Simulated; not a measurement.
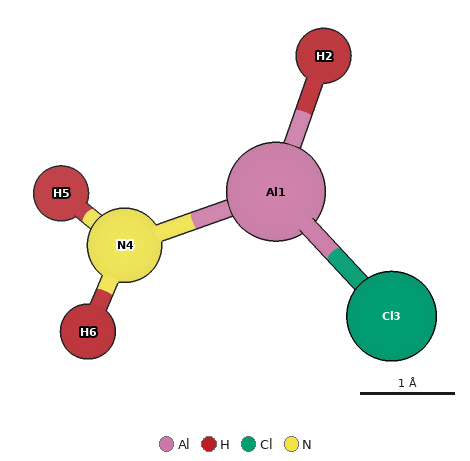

Figure 1. The starting structure (ball-and-stick view, seen at a tilt; atoms are numbered from 1 in the order of the input). Sticks mark near contacts.

# Molecular dynamics of AlNH3Cl (part 1 of 2)

AlNH3Cl, computed with RKS PBE-D4/def2-SVP.

One setting was made poor on purpose. It belongs to a series of runs on one base structure; here: dynamics from the start. Figures and captions count atoms from 1; the log counts them from 0 in places.

**Input**
```yaml
crystal:
  periodic: [false, false, false]
  atoms:
    - { symbol: Al, position_ang: [-0.033108, -0.036943, -0.025081] }
    - { symbol: H, position_ang: [0.003149, -0.381266, 1.52146] }
    - { symbol: Cl, position_ang: [1.749754, 0.396757, -1.08852] }
    - { symbol: "N", position_ang: [-1.560356, 0.000115, -0.929011] }
    - { symbol: H, position_ang: [-2.477509, -0.19241, -0.51948] }
    - { symbol: H, position_ang: [-1.65683, 0.213747, -1.924367] }
basis:
  gaussian: { orbitals: def2-SVP }
hamiltonian:
  xc: pbe
  dispersion: d4
md:
  timestep: 3.0
  n_steps: 40
  ensemble: nvt_nose_hoover
  temperature: 700.0
  initial_velocities: maxwell_boltzmann
  seed: 419339
  nose_hoover: { tau: 300.0, chain_length: 3 }
```

Machine: 1 thread of Arm Neoverse V1, 24 GiB of memory available, shared host.

Launched with:
```bash
dft run input.yaml --threads 1 --pin off --max-ram 2048MiB --backend cpu --events-out ev --progress --plain --runs-dir out
```

**Log**
```
Engine: dft, aarch64-unknown-linux-gnu
Functional definition: PBE
  parameter kappa = 0.804
  parameter beta = 0.06672455060314922
  exchange = pbe_x(kappa = kappa, mu = beta*pi^2/3)
  correlation = pbe_c(beta = beta)
734 factors; their error is unknown
mean field evaluation 1: about -20634.3357 eV, gradient 6.5e1 eV
mean field evaluation 2: about -20586.8184 eV, gradient 1.3e2 eV
mean field evaluation 4: about -20642.9929 eV, gradient 8.9e0 eV
mean field evaluation 8: about -20643.2065 eV, gradient 1.2e-1 eV
mean field evaluation 16: about -20643.1649 eV, gradient 6.8e-5 eV
mean field -20643.16494505 eV, -758.6223192907 hartree, gradient 6.8e-5 eV, S^2 0.000000; 0 other end points of the search recorded, 0 dependent functions left out
the calculation of the forces begins
reference -20643.16497999 eV, -758.6223205747 hartree; 20, 20 occupied and 45, 45 virtual orbitals, 734 factors
md step     0: t =     0.00 fs  T =   700.0 K  F+E_penalty+E_count = -20643.26266700 eV  E_kin = 0.361928 eV  conserved = -20642.90073900 eV  (25 SCF iters)
these checks for a lower state are left out or cut short: starts, cluster_reference, orbital_swaps, neighbouring_geometries, increment
734 factors; their error is unknown
mean field -20642.52943619 eV, -758.5989647709 hartree, gradient 1.3e-5 eV, S^2 0.000000; 0 other end points of the search recorded, 0 dependent functions left out
[... from here on the field's lines of each further geometry are left out, up to the last ...]
md step     1: t =     3.00 fs  T =  1122.1 K  F+E_penalty+E_count = -20642.62770994 eV  E_kin = 0.580160 eV  conserved = -20642.04754124 eV  (27 SCF iters, 7 dispersion substeps)
md step     2: t =     6.00 fs  T =  2070.4 K  F+E_penalty+E_count = -20640.42201984 eV  E_kin = 1.070461 eV  conserved = -20639.35140670 eV  (30 SCF iters, 9 dispersion substeps)
md step     3: t =     9.00 fs  T =   857.7 K  F+E_penalty+E_count = -20638.62805133 eV  E_kin = 0.443447 eV  conserved = -20638.18411452 eV  (34 SCF iters, 11 dispersion substeps)
md step     4: t =    12.00 fs  T =  4218.4 K  F+E_penalty+E_count = -20640.34486831 eV  E_kin = 2.181063 eV  conserved = -20638.16231201 eV  (27 SCF iters, 11 dispersion substeps)
md step     5: t =    15.00 fs  T = 274944.3 K  F+E_penalty+E_count = -20625.17141310 eV  E_kin = 142.157197 eV  conserved = -20481.48738249 eV  (31 SCF iters, 13 dispersion substeps)
md step     6: t =    18.00 fs  T = 1163078.5 K  F+E_penalty+E_count = -20634.40008872 eV  E_kin = 601.358098 eV  conserved = -19974.76884961 eV  (47 SCF iters, 69 dispersion substeps)
md step     7: t =    21.00 fs  T = 799997.8 K  F+E_penalty+E_count = -20634.00599369 eV  E_kin = 413.630855 eV  conserved = -19975.26540803 eV  (53 SCF iters, 81 dispersion substeps)
md step     8: t =    24.00 fs  T = 531387.9 K  F+E_penalty+E_count = -20633.94715737 eV  E_kin = 274.748812 eV  conserved = -19975.35229478 eV  (60 SCF iters, 81 dispersion substeps)
md step     9: t =    27.00 fs  T = 390099.6 K  F+E_penalty+E_count = -20633.00186821 eV  E_kin = 201.697074 eV  conserved = -19975.33935396 eV  (45 SCF iters, 81 dispersion substeps)
md step    10: t =    30.00 fs  T = 298292.0 K  F+E_penalty+E_count = -20632.32291315 eV  E_kin = 154.228906 eV  conserved = -19975.12552939 eV  (69 SCF iters, 81 dispersion substeps)
md step    11: t =    33.00 fs  T = 228882.4 K  F+E_penalty+E_count = -20632.80423557 eV  E_kin = 118.341373 eV  conserved = -19975.21445709 eV  (40 SCF iters, 81 dispersion substeps)
md step    12: t =    36.00 fs  T = 175024.3 K  F+E_penalty+E_count = -20633.39497224 eV  E_kin = 90.494589 eV  conserved = -19975.26114540 eV  (112 SCF iters, 81 dispersion substeps)
md step    13: t =    39.00 fs  T = 134042.0 K  F+E_penalty+E_count = -20633.84406662 eV  E_kin = 69.305083 eV  conserved = -19975.32648576 eV  (39 SCF iters, 81 dispersion substeps)
md step    14: t =    42.00 fs  T = 104805.2 K  F+E_penalty+E_count = -20632.40777979 eV  E_kin = 54.188505 eV  conserved = -19972.85243453 eV  (36 SCF iters, 81 dispersion substeps)
md step    15: t =    45.00 fs  T = 94817.2 K  F+E_penalty+E_count = -20631.56746500 eV  E_kin = 49.024271 eV  conserved = -19964.19018852 eV  (51 SCF iters, 81 dispersion substeps)
md step    16: t =    48.00 fs  T = 72265.1 K  F+E_penalty+E_count = -20630.66538443 eV  E_kin = 37.363960 eV  conserved = -19964.53924983 eV  (52 SCF iters, 81 dispersion substeps)
md step    17: t =    51.00 fs  T = 56116.4 K  F+E_penalty+E_count = -20629.56684725 eV  E_kin = 29.014407 eV  conserved = -19964.14132430 eV  (54 SCF iters, 81 dispersion substeps)
md step    18: t =    54.00 fs  T = 43858.3 K  F+E_penalty+E_count = -20628.39225482 eV  E_kin = 22.676506 eV  conserved = -19963.63053046 eV  (59 SCF iters, 81 dispersion substeps)
md step    19: t =    57.00 fs  T = 35005.2 K  F+E_penalty+E_count = -20628.07924834 eV  E_kin = 18.099065 eV  conserved = -19963.63271041 eV  (64 SCF iters, 81 dispersion substeps)
md step    20: t =    60.00 fs  T = 28979.8 K  F+E_penalty+E_count = -20628.79982332 eV  E_kin = 14.983694 eV  conserved = -19964.17012084 eV  (77 SCF iters, 81 dispersion substeps)
md step    21: t =    63.00 fs  T = 24838.8 K  F+E_penalty+E_count = -20628.05537921 eV  E_kin = 12.842653 eV  conserved = -19962.91293341 eV  (109 SCF iters, 81 dispersion substeps)
md step    22: t =    66.00 fs  T = 23373.5 K  F+E_penalty+E_count = -20626.27593058 eV  E_kin = 12.085023 eV  conserved = -19959.60614812 eV  (79 SCF iters, 81 dispersion substeps)
md step    23: t =    69.00 fs  T = 16873.3 K  F+E_penalty+E_count = -20624.84461548 eV  E_kin = 8.724176 eV  conserved = -19959.70607016 eV  (73 SCF iters, 81 dispersion substeps)
md step    24: t =    72.00 fs  T = 13467.6 K  F+E_penalty+E_count = -20624.43672978 eV  E_kin = 6.963290 eV  conserved = -19959.73029549 eV  (72 SCF iters, 81 dispersion substeps)
md step    25: t =    75.00 fs  T = 11625.2 K  F+E_penalty+E_count = -20624.53611101 eV  E_kin = 6.010683 eV  conserved = -19959.72396238 eV  (71 SCF iters, 81 dispersion substeps)
md step    26: t =    78.00 fs  T = 11213.1 K  F+E_penalty+E_count = -20625.20795327 eV  E_kin = 5.797605 eV  conserved = -19959.67869477 eV  (71 SCF iters, 81 dispersion substeps)
md step    27: t =    81.00 fs  T = 13196.6 K  F+E_penalty+E_count = -20627.11198393 eV  E_kin = 6.823166 eV  conserved = -19959.59156433 eV  (70 SCF iters, 81 dispersion substeps)
md step    28: t =    84.00 fs  T = 32464.6 K  F+E_penalty+E_count = -20622.39077582 eV  E_kin = 16.785502 eV  conserved = -19943.11549074 eV  (76 SCF iters, 81 dispersion substeps)
md step    29: t =    87.00 fs  T = 152687.7 K  F+E_penalty+E_count = -20622.67268479 eV  E_kin = 78.945658 eV  conserved = -19873.43254696 eV  (111 SCF iters, 81 dispersion substeps)
md step    30: t =    90.00 fs  T = 126600.3 K  F+E_penalty+E_count = -20622.64967676 eV  E_kin = 65.457430 eV  conserved = -19873.58295141 eV  (350 SCF iters, 81 dispersion substeps)
md step    31: t =    93.00 fs  T = 102929.6 K  F+E_penalty+E_count = -20622.68437060 eV  E_kin = 53.218734 eV  conserved = -19873.58288311 eV  (202 SCF iters, 81 dispersion substeps)
md step    32: t =    96.00 fs  T = 82756.4 K  F+E_penalty+E_count = -20622.71628089 eV  E_kin = 42.788348 eV  conserved = -19873.58276815 eV  (200 SCF iters, 81 dispersion substeps)
md step    33: t =    99.00 fs  T = 66371.8 K  F+E_penalty+E_count = -20622.74855301 eV  E_kin = 34.316890 eV  conserved = -19873.58267550 eV  (196 SCF iters, 37 dispersion substeps)
md step    34: t =   102.00 fs  T = 53393.3 K  F+E_penalty+E_count = -20622.78351885 eV  E_kin = 27.606452 eV  conserved = -19873.58265169 eV  (1286 SCF iters, 37 dispersion substeps)
md step    35: t =   105.00 fs  T = 43214.5 K  F+E_penalty+E_count = -20622.82214017 eV  E_kin = 22.343629 eV  conserved = -19873.58270038 eV  (326 SCF iters, 37 dispersion substeps)
md step    36: t =   108.00 fs  T = 35240.0 K  F+E_penalty+E_count = -20622.86423381 eV  E_kin = 18.220512 eV  conserved = -19873.58278032 eV  (332 SCF iters, 37 dispersion substeps)
md step    37: t =   111.00 fs  T = 28969.2 K  F+E_penalty+E_count = -20622.90921806 eV  E_kin = 14.978248 eV  conserved = -19873.58283805 eV  (337 SCF iters, 37 dispersion substeps)
md step    38: t =   114.00 fs  T = 24008.8 K  F+E_penalty+E_count = -20622.95690899 eV  E_kin = 12.413531 eV  conserved = -19873.58283014 eV  (238 SCF iters, 37 dispersion substeps)
md step    39: t =   117.00 fs  T = 20059.7 K  F+E_penalty+E_count = -20623.00806198 eV  E_kin = 10.371644 eV  conserved = -19873.58273040 eV  (301 SCF iters, 37 dispersion substeps)
the calculation of the forces begins
reference -20622.99261414 eV, -757.8809998031 hartree; 20, 20 occupied and 45, 45 virtual orbitals, 734 factors
734 factors; their error is unknown
mean field evaluation 992: about -20620.3876 eV, gradient 2.1e1 eV
mean field evaluation 1024: about -20614.0862 eV, gradient 2.2e1 eV
mean field evaluation 1056: about -20622.9922 eV, gradient 1.9e-2 eV
mean field evaluation 1088: about -20622.9900 eV, gradient 1.1e0 eV
mean field evaluation 1120: about -20622.9925 eV, gradient 2.6e-2 eV
mean field evaluation 1152: about -20622.9925 eV, gradient 1.1e-2 eV
mean field evaluation 1184: about -20622.9911 eV, gradient 2.3e-1 eV
mean field evaluation 1216: about -20622.8237 eV, gradient 4.4e0 eV
mean field evaluation 1248: about -20622.8027 eV, gradient 5.3e0 eV
mean field evaluation 1280: about -20622.9667 eV, gradient 2.8e0 eV
mean field -20622.99252599 eV, -757.8809965636 hartree, gradient 1.9e-10 eV, S^2 0.000000; 11 other end points of the search recorded, 0 dependent functions left out
the calculation of the forces begins
reference -20622.99261414 eV, -757.8809998031 hartree; 20, 20 occupied and 45, 45 virtual orbitals, 734 factors
md step    40: t =   120.00 fs  T = 16897.2 K  F+E_penalty+E_count = -20623.06461032 eV  E_kin = 8.736531 eV  conserved = -19873.58252368 eV  (1839 SCF iters, 37 dispersion substeps)
```

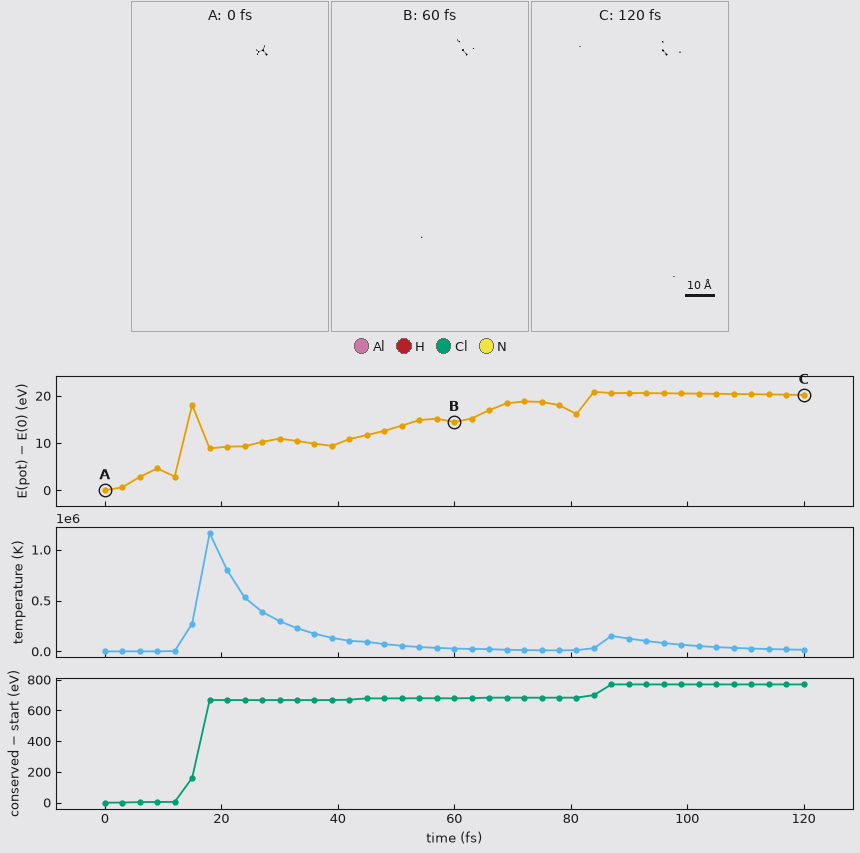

Figure 2. Frames of the molecular dynamics (ball-and-stick, seen at a tilt) above the curves, on which the letters mark them. The trajectory kept here has 41 frames over 120 fs. The temperature starts at 700 K, ranges from 700 to 1163078 K and averages 44246 K over the second half. The potential energy ends 20.198 eV above its first value. The conserved quantity stays within 770 eV. After an unweighted best fit of the last frame on the first, the root-mean-square displacement is 32.15 Å, and H6 has moved furthest (67.50 Å).

Cost: the PBE-D4/def2-SVP dynamics run behind this (6 atoms in its input) took 3.5 min of wall time on one thread of Arm Neoverse V1. The machine was shared, and the program was a development build.
